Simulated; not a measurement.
# Ti2CCl2 MXene under Ti2CO2 MXene, AA: dipole of the cell against applied field, fitted and tested on a withheld row

System: Ti2CCl2 MXene under Ti2CO2 MXene, AA, 2 Cl, 4 Ti, 2 C and 2 O in the cell. Cell as run: a = 3.091, b = 3.091, c = 30.767 Å, angles 90.0, 90.0, 120.0°, 10 atoms. From the study “Stack of Ti2CCl2 MXene under Ti2CO2 MXene, unshifted in a perpendicular field”.

Method: plane-wave DFT, PBE-D3(BJ), built-in PAW; response to a field along the normal, atoms held. The program's warnings: vacuum below Fermi and xc potential rough in thin density. There is no gap over 0.03 eV, with or without the field. The first relaxation ran with spin and lost its moment, and the later runs have none; other magnetic states were not tried.

Results; the value marked ? is withheld:

| applied field (V/Å) | dipole of the cell (e·Å) |
| --- | --- |
| -0.25 | -0.2048 |
| -0.03 | -0.0638 |
| 0 | -0.0446 |
| 0.03 | -0.0254 |
| 0.15 | ? |
| 0.25 | 0.1154 |

Q: Fit the rows given and predict the dipole of the cell at applied field = 0.15 V/Å.

**Law.** In a weak field the induced dipole is proportional to the field, so the points should lie on a straight line whose intercept is the permanent dipole. In symbols, p = c0 + c1 F, with dipole of the cell in e·Å.

**Fit.** Least squares on 5 rows: the means are 0 for F and -0.04464 for the value; the sums about the means are Sxx = 0.1268 and Sxy = 0.081202. So c1 = Sxy/Sxx = 0.640394 and c0 = -0.04464 − c1 × 0 = -0.04464.

| applied field (V/Å) | computed | fit | computed − fit |
| --- | --- | --- | --- |
| -0.25 | -0.2048 | -0.20474 | -0.00006 |
| -0.03 | -0.0638 | -0.06385 | 0.00005 |
| 0 | -0.0446 | -0.04464 | 0.00004 |
| 0.03 | -0.0254 | -0.02543 | 0.00003 |
| 0.25 | 0.1154 | 0.11546 | -0.00006 |

The slope, 0.64 e Å²/V, is the response of the cell; times 14.40 eV Å it is a polarisability volume α of 9.22 Å³. Over the cell's area of 8.277 Å², 4πα/A = 14 Å, which in a slab model is d (1 − 1/ε).

**Prediction.** At applied field = 0.15 V/Å the law predicts 0.05142 e·Å. The computed value is 0.0514 e·Å, within one unit of its last digit of the prediction. The row lies between fitted rows, so this is an interpolation. The miss is of the size of the rounding of the printed values.

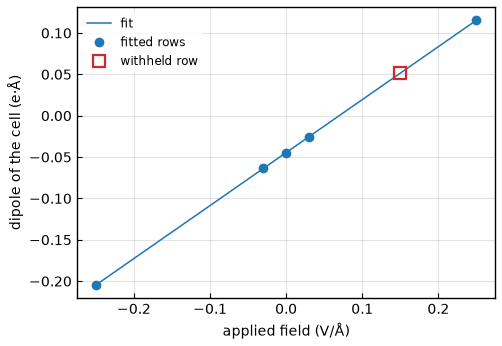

The rows, the fitted law and the withheld row.

Measured cost of this study's runs, whether or not they are used above (PBE-D3(BJ), Ti2CClO, 10 atoms, k-mesh 18×18×1, cutoff 420 eV), all on 4 threads of Intel Xeon Platinum 8375C at 2.90GHz (Ice Lake), shared host:

| run | runs | wall time |
| --- | --- | --- |
| SCF, bands and DOS | 2 | 39 to 41 s each |
| SCF and bands | 4 | 23 to 27 s each |

[Hosts, paths, dates, database ids (printed as entryN), source tags and the programs' standing remarks are cut or masked in the printed files.]

[Maps of the electrostatic potential energy from the program leave out the sawtooth potential of an applied field or a dipole correction, so their vacuum need not be flat; planar profiles and work functions include it.]
